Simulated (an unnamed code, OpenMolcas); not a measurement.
A ladder of methods for C5H9NO (N-methylpyrrolidone (NMP))

The species is C5H9NO (16 atoms), meant as a singlet with charge 0. SMILES: `CN1CCCC1=O`. The coordinates come from a PBE0-D4/def2-TZVP relaxation. This is one conformer, not always the lowest.

Each level gives the electronic atomisation energy (eV). The values are calculated. Electronic energies at fixed atoms, without zero-point motion or spin-orbit coupling.

| level | kind | program | value (eV) | CPU time (all runs) |
| --- | --- | --- | --- | --- |
| SVWN5/6-31G* (spherical functions) | LDA | unnamed code | 81.71 | 11 s |
| PBE/6-31G* (spherical functions) | GGA | OpenMolcas | 72.43 | — |
| M06-L/6-31G* (spherical functions) | meta-GGA | OpenMolcas | 69.84 | — |
| B3LYP/6-31G* (Cartesian functions) | global hybrid | OpenMolcas | 69.79 | — |
| CAM-B3LYP/6-31G* (spherical functions) | range-separated hybrid | unnamed code | 70.60 | 22 s |
| B2PLYP/6-31G* (spherical functions) | double hybrid | unnamed code | 68.36 | 27 s |
| MP2/6-31G* (spherical functions) | perturbation theory | unnamed code | 65.43 | 10 s |
| CCSD/6-31G* (spherical functions) | coupled cluster or CI | unnamed code | 63.46 | 1.7 min |

The values span 63.46 to 81.71 eV. CPU times are rough (shared hosts, several kinds of processor): they show what a rung costs within a factor of a few.

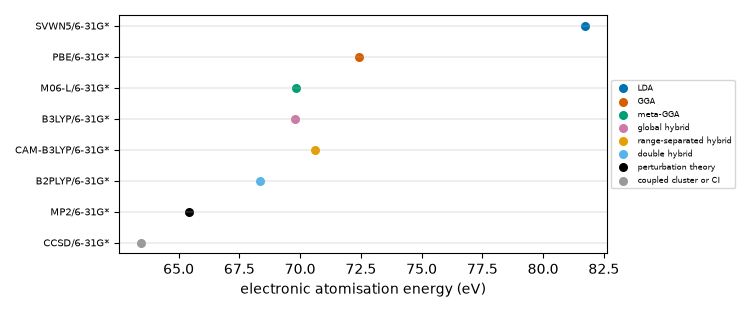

The values of the table, level by level.

Hardware used for the timed runs behind this: one thread of Arm Neoverse V2 or Intel Xeon 6975P-C (Granite Rapids). The machines were shared with other jobs. The unnamed code was a development build.
